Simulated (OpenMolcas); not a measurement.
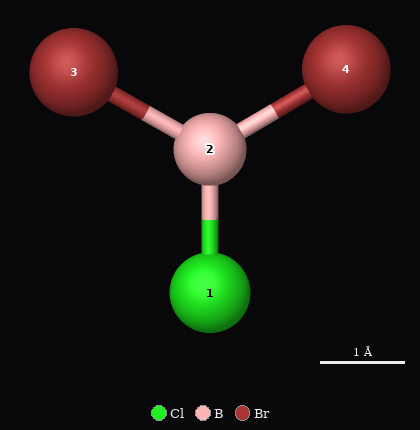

**Figure 1.** The structure as given in the input (ball-and-stick view, seen on its broad side; atoms are numbered from 1 in the order of the input). Bond lengths as drawn: B–Br 1.90 Å and B–Cl 1.73 Å.

# BBr₂Cl: excited-state calculation (part 1 of 3)

BBr₂Cl, computed with MC-PDFT (ftBLYP)/cc-pVDZ-DK, DKH2 (OpenMolcas 26.06).

The geometry comes from this level: PBE0-D4/def2-TZVP.

**The input**
```
* BBr2Cl MC-PDFT

&GATEWAY
 XBAS
 Cl.cc-pVDZ-DK
 B.cc-pVDZ-DK
 Br.cc-pVDZ-DK
 End of Basis
 ZMAT
 Cl1
 B2 1 1.732304
 Br3 2 1.89885 1 120.03339
 Br4 2 1.898853 1 120.0335 3 -179.99939
 End of ZMAT
 RICD

&SEWARD
 Relativistic = R02E00
 GridInput
 Grid=UltraFine
 End of Grid

&RASSCF
 FileOrb = $CurrDir/step2.RasOrb
 Spin = 1
 Nactel = 6 0 0
 Inactive = 43
 Ras2 = 6
 CIRoot = 6 6 1
 OrbListing = Nothing
 XMSI

&MCPDFT
 KSDFT = FT:BLYP
 MSPDFT
```

Run on 1 thread of Arm Neoverse V1, 24 GiB of memory available, shared host.

Launch command:
```bash
export MOLCAS_MEM=1860
pymolcas step4.input > step4.log
```

**Output**
```
--- Start Module: gateway ---

                                              &GATEWAY

                       available to each process: 1.9 GB of memory, 1 thread

++    Symmetry information:
      ---------------------

                    Character Table for C1

                             E
                    a        1  x, y, xy, Rz, z, xz, Ry, yz, Rx, I
--

++    Basis set information:
      ----------------------

      Basis set label: CL.CC-PVDZ-DK.....

      Electronic valence basis set:
      ------------------
      Associated Effective Charge  17.000000 au
      Associated Actual Charge     17.000000 au
      Nuclear Model: Point charge

      Shell  nPrim  nBasis  Cartesian Spherical Contaminant
         s      12       4        X
         p       8       3        X
         d       1       1                 X

      Basis set label: B.CC-PVDZ-DK.....

      Electronic valence basis set:
      ------------------
      Associated Effective Charge   5.000000 au
      Associated Actual Charge      5.000000 au
      Nuclear Model: Point charge

      Shell  nPrim  nBasis  Cartesian Spherical Contaminant
         s       9       3        X
         p       4       2        X
         d       1       1                 X

      Basis set label: BR.CC-PVDZ-DK.....

      Electronic valence basis set:
      ------------------
      Associated Effective Charge  35.000000 au
      Associated Actual Charge     35.000000 au
      Nuclear Model: Point charge

      Shell  nPrim  nBasis  Cartesian Spherical Contaminant
         s      14       5        X
         p      11       4        X
         d       6       2                 X
--

++    Molecular structure info:
      -------------------------

                    ************************************************
                    **** Cartesian Coordinates / bohr, angstrom ****
                    ************************************************

     Center  Label                x              y              z                     x              y              z
        1      CL1              0.000000       0.000000       0.000000              0.000000       0.000000       0.000000
        2      B2               0.000000       0.000000       3.273580              0.000000       0.000000       1.732304
        3      BR3              3.106518       0.000000       5.069544              1.643899       0.000000       2.682687
        4      BR4             -3.106520      -0.000033       5.069553             -1.643900      -0.000018       2.682692

                    ***************************************
                    *    InterNuclear Distances / bohr    *
                    ***************************************

               1 CL1           2 B2            3 BR3           4 BR4
    1 CL1      0.000000
    2 B2       3.273580        0.000000
    3 BR3      5.945648        3.588306        0.000000
    4 BR4      5.945657        3.588312        6.213038        0.000000

                    *******************************************
                    *    InterNuclear Distances / angstrom    *
                    *******************************************

               1 CL1           2 B2            3 BR3           4 BR4
    1 CL1      0.000000
    2 B2       1.732304        0.000000
    3 BR3      3.146302        1.898850        0.000000
    4 BR4      3.146306        1.898853        3.287798        0.000000
--

            Nuclear Potential Energy            520.81668480 au

--- Stop Module: gateway /rc=_RC_ALL_IS_WELL_ ---

--- Start Module: seward ---

                                              &SEWARD

                       available to each process: 1.9 GB of memory, 1 thread

               SEWARD will generate:
                  Multipole Moment integrals up to order  2
                  Kinetic Energy integrals
                  Nuclear Attraction integrals (point charge)
                  One-Electron Hamiltonian integrals
                  Velocity integrals
                  Relativistic Douglas-Kroll-Hess integrals:
                    - Parametrization         : EXP
                    - DKH order of Hamiltonian: 2
                    - DKH order of Properties : 0
                         - multipole moment operators
                         - electric potential operators
                         - contact operators
                  Orbital angular momentum around ( -0.0000  -0.0000   4.1027 )
                  Velocity quadrupole around ( -0.0000  -0.0000   4.1027 )
                  RI decomposed two-electron repulsion integrals stored Cholesky style
                   - acCD auxiliary basis
                   - CD Threshold:   1.00E-04

                   Integrals are discarded if absolute value <: 1.00E-14
                   Integral cutoff threshold is set to       <: 1.00E-16

            Nuclear Potential Energy            520.81668480 au

      Basis set specifications :
      Symmetry species         a
      Basis functions           86

--- Stop Module: seward /rc=_RC_ALL_IS_WELL_ ---
--- Module seward spent 1 second ---

--- Start Module: rasscf ---

                                              &RASSCF

                       available to each process: 1.9 GB of memory, 1 thread

      Header of the ONEINT file:
      --------------------------

      OrdInt status: non-squared

      Cartesian coordinates in angstrom:
      -----------------------------------------------------
      No.  Label        X            Y            Z
      -----------------------------------------------------
       1   CL1        0.00000000   0.00000000   0.00000000
       2   B2         0.00000000   0.00000000   1.73230400
       3   BR3        1.64389877   0.00000000   2.68268717
       4   BR4       -1.64389954  -0.00001750   2.68269183
      -----------------------------------------------------
      Nuclear repulsion energy =  520.81668480

++    Wave function specifications:
      -----------------------------

      Number of closed shell electrons          86
      Number of electrons in active shells       6
      Max number of holes in RAS1 space          0
      Max nr of electrons in RAS3 space          0
      Number of inactive orbitals               43
      Number of active orbitals                  6
      Number of secondary orbitals              37
      Spin quantum number                      0.0
      State symmetry                             1
--

++    Orbital specifications:
      -----------------------

      Symmetry species                           1
                                                 a
      Frozen orbitals                            0
      Inactive orbitals                         43
      Active orbitals                            6
      RAS1 orbitals                              0
      RAS2 orbitals                              6
      RAS3 orbitals                              0
      Secondary orbitals                        37
      Deleted orbitals                           0
      Number of basis functions                 86
--

++    CI expansion specifications:
      ----------------------------

      Number of CSFs                           175
      Number of spin combinations              210
      Number of determinants                   400
      Number of root(s) required                 6
      Root chosen for geometry opt.              6
      CI roots used                              1     2     3     4     5     6
      weights                                0.167 0.167 0.167 0.167 0.167 0.167
      highest root included in the CI            6
      max. size of the explicit Hamiltonian    175
--

++    Optimization specifications:
      ----------------------------

      RASSCF algorithm: LK RI/DF
      Maximum number of macro iterations       200
      Maximum number of SX iterations          100
      Threshold for RASSCF energy            1.000E-08
      Threshold for max MO rotation          1.000E-01
      Threshold for max BLB element          1.000E-04
      Level shift parameter                  5.000E-01
      Make Quasi-Newton update
--

      The MO-coefficients are taken from the file:
      step2.RasOrb
      Title: RASSCF average (pseudo-natural) orbitals

      Total molecular charge    0.00

      ************************************************************************************************************************
      *                                            Wave function control section                                             *
      ************************************************************************************************************************

                                         RASSCF iterations: Energy and convergence statistics
                                         ----------------------------------------------------

          iter iter root      energy       change     param      element    value   shift minimum  type update hh:mm:ss
 Nr of preliminary CI iterations:   1
      Total energies have been shifted. Add                -5000.00 au
        1   1    4    0  -693.92564439    0.00E+00  -6.96E-05   43  48 1  6.16E-06   0.43   0.00    SX    NO    0:00:00
        2   1    4    0  -693.92564439   -1.67E-09  -3.52E-05   43  48 1  3.70E-06   0.43   0.00    SX    NO    0:00:00
        3   1    3    0  -693.92564439   -6.87E-10  -2.48E-05   43  48 1  2.29E-06   0.43   0.00    SX    NO    0:00:00
        4   1    3    0  -693.92564439   -2.93E-10  -2.07E-05   43  48 1  1.49E-06   0.43   0.00    SX    NO    0:00:00
      Convergence after  4 iterations
        5   1    3    0  -693.92564439   -1.87E-10  -2.07E-05   43  47 1 -1.08E-06   0.43   0.00    SX    NO    0:00:00

 =======================================================================

           Do_Rotate.txt is found in scratch directory.
           Following properties are for XMS intermediate states.

 =======================================================================

      ************************************************************************************************************************
                                                      Wave function printout:
                       occupation of active orbitals, and spin coupling of open shells (u,d: Spin up or down)
      ************************************************************************************************************************

      Note: transformation to natural orbitals
      has been made, which may change the order of the CSFs.

      printout of CI-coefficients larger than  0.05 for root  1
      energy=   -5694.155651
      conf/sym  111111     Coeff  Weight
             1  222000  -0.97665 0.95384
             4  22u00d  -0.05212 0.00272
             5  2u2d00  -0.06467 0.00418
             9  u220d0  -0.16658 0.02775

      printout of CI-coefficients larger than  0.05 for root  2
      energy=   -5693.944281
      conf/sym  111111     Coeff  Weight
             2  22ud00  -0.98872 0.97756
             8  u22d00   0.09749 0.00951
            24  u2dud0   0.06353 0.00404

      printout of CI-coefficients larger than  0.05 for root  3
      energy=   -5693.916001
      conf/sym  111111     Coeff  Weight
             4  22u00d  -0.05699 0.00325
             5  2u2d00   0.97318 0.94708
             9  u220d0  -0.17744 0.03149
            29  202200  -0.05153 0.00266
            36  ud2ud0  -0.06701 0.00449

      printout of CI-coefficients larger than  0.05 for root  4
      energy=   -5693.872423
      conf/sym  111111     Coeff  Weight
             2  22ud00  -0.09672 0.00935
             8  u22d00  -0.99174 0.98355

      printout of CI-coefficients larger than  0.05 for root  5
      energy=   -5693.837203
      conf/sym  111111     Coeff  Weight
             3  22u0d0   0.99419 0.98841
            47  2uudd0  -0.05201 0.00271

      printout of CI-coefficients larger than  0.05 for root  6
      energy=   -5693.828307
      conf/sym  111111     Coeff  Weight
             6  2u20d0   0.99614 0.99229

      Natural orbitals and occupation numbers for root  1
      sym 1:   1.984425   1.994303   1.991299   0.005536   0.014717   0.009719

      Natural orbitals and occupation numbers for root  2
      sym 1:   1.988924   1.998827   0.998641   1.000718   0.009363   0.003527

      Natural orbitals and occupation numbers for root  3
      sym 1:   1.957064   1.107127   1.989513   0.893303   0.041583   0.011410

      Natural orbitals and occupation numbers for root  4
      sym 1:   0.998412   1.998023   1.993190   1.000913   0.003303   0.006160

      Natural orbitals and occupation numbers for root  5
      sym 1:   1.992481   1.995126   1.007627   0.007265   0.992169   0.005333

      Natural orbitals and occupation numbers for root  6
      sym 1:   1.995571   0.999258   1.992641   0.003620   1.000758   0.008153

      ************************************************************************************************************************
      *                                                    Final results                                                     *
      ************************************************************************************************************************

++    Final optimization conditions:
      ------------------------------

      Average CI energy                           -5693.92564439
      RASSCF energy for state  6                  -5693.82830657
      Super-CI energy                                -0.00000000
      RASSCF energy change                           -0.00000000
      Max change in MO coefficients               5.964E-05
      Max non-diagonal density matrix element    -2.069E-05
      Maximum BLB matrix element                 -1.081E-06
      (orbital pair  43,  47 in symmetry   1)
      Norm of electronic gradient            7.300E-02
--

      Final state energy(ies):
      ------------------------

::    RASSCF root number  1 Total energy:  -5694.15565122
::    RASSCF root number  2 Total energy:  -5693.94428095
::    RASSCF root number  3 Total energy:  -5693.91600099
::    RASSCF root number  4 Total energy:  -5693.87242328
::    RASSCF root number  5 Total energy:  -5693.83720334
::    RASSCF root number  6 Total energy:  -5693.82830657
      Von Neumann Entropy (Root   1) =  0.13457

      Mulliken population analysis for root number:  1
      -----------------------------------------------

++    Molecular charges:
      ------------------

      Mulliken charges per centre
      ---------------------------

                CL1     B2      BR3     BR4
      Total   17.1426  4.5542 35.1714 35.1317

      N-E     -0.1426  0.4458 -0.1714 -0.1317

      Total electronic charge=   92.000000

      Total            charge=   -0.000000
--

      Expectation values of various properties for root number:  1
      -----------------------------------------------------------

++    Molecular properties:
      ---------------------

      Charge (e):
                      =   -0.0000
      Dipole Moment (debye):
      Origin of the operator (angstrom)=   -0.0000   -0.0000    2.1711
                   X= -3.6630E-01               Y=  7.0398E-05               Z= -2.0639E-02           Total=  3.6689E-01
      Quadrupole Moment (debye*angstrom):
      Origin of the operator (angstrom)=   -0.0000   -0.0000    2.1711
                  XX= -5.4918E+01              XY= -8.7240E-05              XZ= -1.1736E+00              YY= -5.3531E+01
                  YZ=  3.2352E-05              ZZ= -5.6285E+01
      In traceless form (debye*angstrom)
                  XX= -1.0073E-02              XY= -1.3086E-04              XZ= -1.7604E+00              YY=  2.0706E+00
                  YZ=  4.8528E-05              ZZ= -2.0605E+00
--

      Von Neumann Entropy (Root   2) =  1.06131

      Mulliken population analysis for root number:  2
      -----------------------------------------------

++    Molecular charges:
      ------------------

      Mulliken charges per centre
      ---------------------------

                CL1     B2      BR3     BR4
      Total   17.1556  5.1506 35.1276 34.5662

      N-E     -0.1556 -0.1506 -0.1276  0.4338

      Total electronic charge=   92.000000

      Total            charge=   -0.000000
--

      Expectation values of various properties for root number:  2
      -----------------------------------------------------------

++    Molecular properties:
      ---------------------

      Charge (e):
                      =   -0.0000
      Dipole Moment (debye):
      Origin of the operator (angstrom)=   -0.0000   -0.0000    2.1711
                   X= -4.4259E+00               Y= -1.0281E-04               Z=  2.6835E+00           Total=  5.1759E+00
      Quadrupole Moment (debye*angstrom):
      Origin of the operator (angstrom)=   -0.0000   -0.0000    2.1711
                  XX= -4.8522E+01              XY=  1.3038E-04              XZ= -1.0406E+00              YY= -5.6245E+01
                  YZ=  1.8962E-05              ZZ= -5.6149E+01
      In traceless form (debye*angstrom)
                  XX=  7.6749E+00              XY=  1.9557E-04              XZ= -1.5608E+00              YY= -3.9091E+00
                  YZ=  2.8443E-05              ZZ= -3.7658E+00
--

      Von Neumann Entropy (Root   3) =  1.18853

      Mulliken population analysis for root number:  3
      -----------------------------------------------

++    Molecular charges:
      ------------------

      Mulliken charges per centre
      ---------------------------

                CL1     B2      BR3     BR4
      Total   17.1472  5.1227 35.1445 34.5856

      N-E     -0.1472 -0.1227 -0.1445  0.4144
```

Time and hardware: the OpenMolcas run behind this (4 atoms in its input) took 19 s of wall time on one thread of Arm Neoverse V1. The machine was shared with other jobs, which can slow a run.
